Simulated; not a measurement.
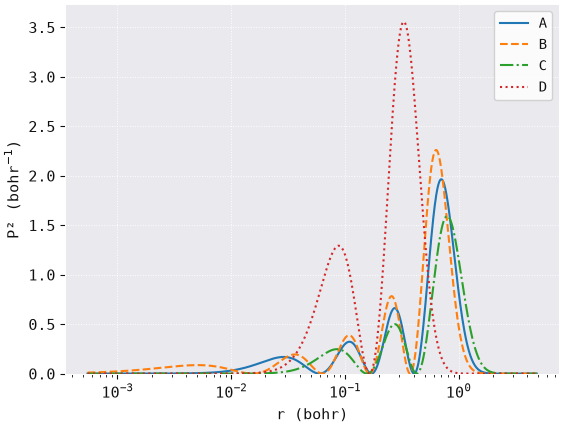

U⁸⁺ (Z = 92, 84 electrons); electrons: [Xe] 4f14 5d10 6s2 6p4. Level of theory: scalar-relativistic Kohn-Sham, LDA (Slater exchange, Perdew-Wang correlation), spin-unpolarised, spherical densities, point nucleus. Computed with the in-house radial solver.

```
Z 92
configuration [Hg] 6p4
relativity scalar-relativistic
functional lda,pw
spin unpolarised
nucleus point
c 137.035999084
```

The plot shows the radial probability densities P² of 5d, 5p, 4d and 5s.

### Which curve belongs to which orbital?

A is 5p; B is 5s; C is 5d; D is 4d. 4d: outer maximum at 0.329 bohr, ⟨r⟩ = 0.358 bohr, 1 node, eigenvalue −837.7 eV; 5s: outer maximum at 0.632 bohr, ⟨r⟩ = 0.664 bohr, 4 nodes, eigenvalue −418.7 eV; 5p: outer maximum at 0.701 bohr, ⟨r⟩ = 0.746 bohr, 3 nodes, eigenvalue −314.7 eV; 5d: outer maximum at 0.790 bohr, ⟨r⟩ = 0.865 bohr, 2 nodes, eigenvalue −204.8 eV.

Cost: the run behind this took 0.19 s of wall time on one thread (processor not recorded).
